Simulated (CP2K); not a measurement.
**Pade/SZV-MOLOPT-SR-GTH (core potential) run of C3H4O (methylketene)**

What is the vertical singlet–triplet gap of C3H4O (methylketene) at Pade/SZV-MOLOPT-SR-GTH (core potential)? 

The results are computed with CP2K 2026.2.

2 further runs of the same task are left out: 2 set aside as unsound or not needed.

## Step 1: The molecule

C3H4O: 8 atoms, total charge 0, spin state singlet. As SMILES, `CC=C=O`. The coordinates come from a PBE0-D4/def2-TZVP relaxation.

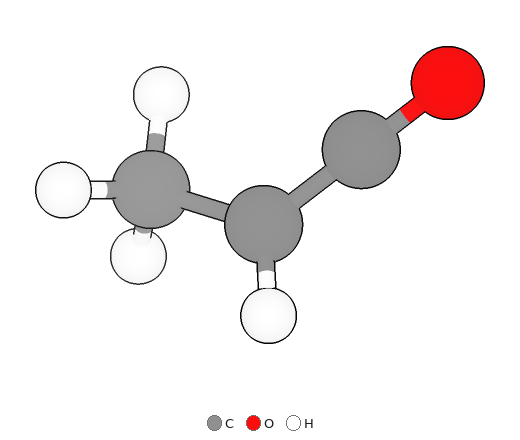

Viewed from a chosen angle; carbon grey, oxygen red, hydrogen white.

## Step 2: A single-point energy at Pade/SZV-MOLOPT-SR-GTH (core potential)

Contents of gas.inp:

```
&GLOBAL
  PROJECT gas
  RUN_TYPE ENERGY
  PRINT_LEVEL MEDIUM
&END GLOBAL

&FORCE_EVAL
  METHOD Quickstep
  &DFT
    BASIS_SET_FILE_NAME BASIS_MOLOPT
    POTENTIAL_FILE_NAME GTH_POTENTIALS
    ! Quickstep
    &QS
      METHOD GPW
      EPS_DEFAULT 1.0E-10
    &END QS
    ! plane-wave cutoff in Ry
    &MGRID
      CUTOFF 400
      REL_CUTOFF 50
      NGRIDS 4
    &END MGRID
    &POISSON
      PERIODIC NONE
      POISSON_SOLVER MULTIPOLE
    &END POISSON
    ! SCF settings
    &SCF
      SCF_GUESS ATOMIC
      EPS_SCF 1.0E-06
      MAX_SCF 50
      &OT
        MINIMIZER DIIS
        PRECONDITIONER FULL_ALL
      &END OT
      &OUTER_SCF
        EPS_SCF 1.0E-06
        MAX_SCF 8
      &END OUTER_SCF
    &END SCF
    ! exchange and correlation
    &XC
      &XC_FUNCTIONAL PADE
      &END XC_FUNCTIONAL
    &END XC
    ! extra output
    &PRINT
      &MOMENTS
        PERIODIC F
        REFERENCE COM
        MAX_MOMENT 1
      &END MOMENTS
      &MO_CUBES
        NLUMO 1
        NHOMO -1
        WRITE_CUBE F
      &END MO_CUBES
      &HIRSHFELD OFF
      &END HIRSHFELD
    &END PRINT
  &END DFT
  ! atoms, cell and kinds
  &SUBSYS
    ! vacuum box
    &CELL
      ABC 10.5 9.8 8.7
      PERIODIC NONE
    &END CELL
    &COORD
      UNIT bohr
      C     -0.9963770     1.5062629    -0.3470671
      C     -0.1643495    -1.0652197     0.5192212
      C      2.1214632    -1.9422038     0.1840026
      O      4.1508590    -2.7162923    -0.1154056
      H     -2.5543995     1.3679349    -1.6965016
      H     -1.6374477     2.6552353     1.2455185
      H      0.5430317     2.5188726    -1.2698393
      H     -1.4627803    -2.3246466     1.4800335
    &END COORD
    &TOPOLOGY
      &CENTER_COORDINATES
      &END CENTER_COORDINATES
    &END TOPOLOGY
    &KIND C
      BASIS_SET SZV-MOLOPT-SR-GTH-q4
      POTENTIAL GTH-PADE-q4
    &END KIND
    &KIND O
      BASIS_SET SZV-MOLOPT-SR-GTH-q6
      POTENTIAL GTH-PADE-q6
    &END KIND
    &KIND H
      BASIS_SET SZV-MOLOPT-SR-GTH-q1
      POTENTIAL GTH-PADE-q1
    &END KIND
  &END SUBSYS
&END FORCE_EVAL
```

Started as:

```console
$ OMP_NUM_THREADS=1 cp2k.psmp gas.inp > gas.out
```

Standard output:

```text
CP2K| version string:                                       CP2K version 2026.2
[...]
 GLOBAL| Method name                                                        CP2K
[...]
 GLOBAL| Run type                                                         ENERGY
[...]
 DFT| Spin restricted Kohn-Sham (RKS) calculation                            RKS
 DFT| Multiplicity                                                             1
[...]
 DFT| Charge                                                                   0
[...]
 FUNCTIONAL| PADE:
 QS| Method:                                                                 GPW
[...]
 QS| Density cutoff [a.u.]:                                                200.0
[...]
 QS| Relative density cutoff [a.u.]:                                        25.0
[...]
                             - Atoms:                                          8
[...]
                             - Spherical basis functions:                     20
[...]
 Number of electrons:                                                         22
[...]
     1 OT DIIS     0.15E+00    0.3     0.34924792       -33.7775358080 -3.38E+01
[...]
    35 OT DIIS     0.15E+00    0.3     0.00000098       -35.2083615613 -2.17E-11
  *** SCF run converged in    35 steps ***
[...]
  Overlap energy of the core charge distribution:               0.00000918025808
  Self energy of the core charge distribution:                -85.47083395572190
  Core Hamiltonian energy:                                     26.04431471738364
  Hartree energy:                                              34.10921828978595
  Exchange-correlation energy:                                 -9.89106979297951
  Total energy:                                               -35.20836156127375
[...]
                     Mulliken Population Analysis
 #  Atom  Element  Kind  Atomic population                           Net charge
       1     C        1          4.346600                             -0.346600
       2     C        1          4.189256                             -0.189256
       3     C        1          3.660381                              0.339619
       4     O        2          6.382794                             -0.382794
       5     H        3          0.860307                              0.139693
       6     H        3          0.860361                              0.139639
       7     H        3          0.860646                              0.139354
       8     H        3          0.839655                              0.160345
 # Total charge                             22.000000                  0.000000
[...]
  Dipole moment [Debye]
    X= -0.2645819E+01 Y=  0.1304151E+01 Z=  0.2613526E+00  Total=      2.9613296
[...]
 HOMO - LUMO gap [eV] :    3.296221
 ENERGY| Total FORCE_EVAL ( QS ) energy [hartree]            -35.208361561273747
[...]
```

Wall time 14 s (1 thread of Arm Neoverse V1, shared host); peak memory 0.64 GiB.

## Step 3: The triplet

Contents of gas.inp:

```
&GLOBAL
   PROJECT gas
   RUN_TYPE ENERGY
   PRINT_LEVEL MEDIUM
&END GLOBAL

&FORCE_EVAL
   METHOD Quickstep
   &DFT
      BASIS_SET_FILE_NAME BASIS_MOLOPT
      POTENTIAL_FILE_NAME GTH_POTENTIALS
      CHARGE 0
      MULTIPLICITY 3
      UKS T
      ! Quickstep
      &QS
         METHOD GPW
         EPS_DEFAULT 1.0E-10
      &END QS
      &MGRID
         CUTOFF 400
         REL_CUTOFF 50
         NGRIDS 4
      &END MGRID
      &POISSON
         PERIODIC NONE
         POISSON_SOLVER MULTIPOLE
      &END POISSON
      ! self-consistent field
      &SCF
         SCF_GUESS ATOMIC
         EPS_SCF 1.0E-06
         MAX_SCF 40
         &OT ON
            MINIMIZER CG
            PRECONDITIONER FULL_ALL
         &END OT
         &OUTER_SCF
            EPS_SCF 1.0E-06
            MAX_SCF 5
         &END OUTER_SCF
      &END SCF
      &XC
         &XC_FUNCTIONAL PADE
         &END XC_FUNCTIONAL
      &END XC
      &PRINT
         &MOMENTS
            PERIODIC F
            REFERENCE COM
            MAX_MOMENT 1
         &END MOMENTS
         &MO_CUBES
            NLUMO 5
            NHOMO -1
            WRITE_CUBE F
         &END MO_CUBES
         &HIRSHFELD OFF
         &END HIRSHFELD
      &END PRINT
   &END DFT
   &SUBSYS
      &CELL
         ABC [angstrom] 10.5 9.8 8.7
         PERIODIC NONE
      &END CELL
      &COORD
         C     -0.527260     0.797080    -0.183660
         C     -0.086970    -0.563690     0.274760
         C      1.122630    -1.027770     0.097370
         O      2.196540    -1.437400    -0.061070
         H     -1.351730     0.723880    -0.897750
         H     -0.866500     1.405090     0.659100
         H      0.287360     1.332930    -0.671970
         H     -0.774070    -1.230150     0.783200
      &END COORD
      &TOPOLOGY
         &CENTER_COORDINATES
         &END CENTER_COORDINATES
      &END TOPOLOGY
      &KIND C
         BASIS_SET SZV-MOLOPT-SR-GTH-q4
         POTENTIAL GTH-PADE-q4
      &END KIND
      &KIND O
         BASIS_SET SZV-MOLOPT-SR-GTH-q6
         POTENTIAL GTH-PADE-q6
      &END KIND
      &KIND H
         BASIS_SET SZV-MOLOPT-SR-GTH-q1
         POTENTIAL GTH-PADE-q1
      &END KIND
   &END SUBSYS
&END FORCE_EVAL
```

Started as:

```console
$ OMP_NUM_THREADS=1 cp2k.psmp gas.inp > gas.out
```

Standard output, cut to the lines that bear on the results:

```text
CP2K| version string:                                       CP2K version 2026.2
[...]
 GLOBAL| Method name                                                        CP2K
[...]
 GLOBAL| Run type                                                         ENERGY
[...]
 DFT| Spin unrestricted (spin-polarized) Kohn-Sham calculation               UKS
 DFT| Multiplicity                                                             3
[...]
 DFT| Charge                                                                   0
[...]
 FUNCTIONAL| PADE:
 QS| Method:                                                                 GPW
[...]
 QS| Density cutoff [a.u.]:                                                200.0
[...]
 QS| Relative density cutoff [a.u.]:                                        25.0
[...]
                             - Atoms:                                          8
[...]
                             - Spherical basis functions:                     20
[...]
 Number of electrons:                                                         12
[...]
     1 OT CG       0.15E+00    0.6     0.15850051       -33.8729077616 -3.39E+01
[...]
    24 OT CG       0.13E+00    0.8     0.00000064       -35.0837739817 -2.92E-11
  *** SCF run converged in    24 steps ***
[...]
  Overlap energy of the core charge distribution:               0.00000918025698
  Self energy of the core charge distribution:                -85.47083395572190
  Core Hamiltonian energy:                                     26.46174215888719
  Hartree energy:                                              33.88046434206083
  Exchange-correlation energy:                                 -9.95515570716226
  Total energy:                                               -35.08377398167915
[...]
                     Mulliken Population Analysis
 #  Atom  Element  Kind  Atomic population (alpha,beta) Net charge  Spin moment
       1     C        1         2.201539     2.158587    -0.360127     0.042952
       2     C        1         2.342343     1.712884    -0.055227     0.629459
       3     C        1         2.234002     1.559435     0.206563     0.674567
       4     O        2         3.472786     2.912016    -0.384803     0.560770
[...]
  Dipole moment [Debye]
    X= -0.3657823E+01 Y=  0.1960002E+01 Z=  0.2922531E+00  Total=      4.1601309
[...]
 HOMO - LUMO gap [eV] :    3.851073
 ENERGY| Total FORCE_EVAL ( QS ) energy [hartree]            -35.083773981679151
[...]
```

Wall time 31 s (1 thread of Arm Neoverse V1, shared host); peak memory 0.7 GiB.

## Step 4: What came out

Level: Pade/SZV-MOLOPT-SR-GTH (core potential).

| quantity | value |
| --- | --- |
| singlet: total energy | -35.20836 Eh |
| singlet: dipole moment | 2.96 D |
| singlet: HOMO energy | -5.18 eV |
| singlet: LUMO energy | -1.88 eV |
| singlet: HOMO–LUMO gap | 3.30 eV |
| triplet: total energy | -35.08377 Eh |
| triplet: dipole moment | 4.16 D |
| triplet: HOMO energy (highest over α and β) | -1.09 eV |
| triplet: ⟨S²⟩ | 2.001 |
| vertical energy of the triplet above the singlet | 3.390 eV |

At this shape the triplet lies 3.39 eV (78 kcal/mol) above the singlet. In a minimal basis such a difference can be off by several eV, whatever the method.
